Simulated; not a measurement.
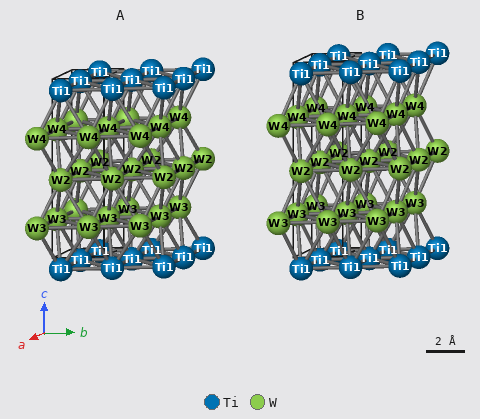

Two geometries of a crystal of TiW$_{3}$ (a generated structure, set up in P-6m2) (coarse preliminary run), drawn at one scale. One is the start of a relaxation, the other its converged end. A ball-and-stick model of the cell of the calculation, repeated 3 × 3 × 1 with one cell outlined, seen slightly off an axis.

Level of theory: DFT PBE, scalar-relativistic, plane waves, PAW. (plane-wave cutoff 420 eV; k-point mesh 6 × 6 × 2; occupations gaussian; smearing width 0.1 eV; no spin polarisation; cell and atoms relaxed; force threshold 0.04 eV/Å; at most 70 steps)

Q: Which of the two is the end point?

A: Structure A is the relaxed one. The largest moves relative to the cell, 0.008 Å, are those of W3 and W4. W4 goes along +c. Ti stays in place. Cell: a = b 2.679 → 2.799 Å (+4.5 %), c 10.660 → 9.785 Å (−8.2 %). Volume +0.2 %. Some distances before and after: Ti1–W3 3.081 → 2.925 Å, W2–W3 3.081 → 2.939 Å, Ti1–Ti1 2.679 → 2.799 Å, W2–W2 2.679 → 2.799 Å. The space group stays P-6m2 (No. 187). Over 4 accepted moves (6 points after the start) the energy falls by 0.652 eV per cell of the calculation. The largest force component goes from 0.59 to 0.012 eV/Å. Pressure: 5.91 GPa at the start and 0.29 GPa at the end. The line search rejected the trial step at point 2 of the run, counted from 0. At 1 point the geometry stayed and the basis and grid were re-selected for the new cell (energy shift of 0.4 meV per cell of the calculation at most each time).

Limits of the set-up: the k-point mesh may be coarse for a cell with partly filled bands.

Cost: the PBE cell relaxation behind this (4 atoms in its input) took 27 s (wall time) on one thread of Intel Xeon at 2.7 GHz, with a peak memory of 0.36 GiB. Command: `dft run input.yaml --threads 1 --pin off --max-ram 2560MiB --backend cpu --events-out ev --progress --plain --runs-dir out`. The host was shared with other jobs. The program was a development build.
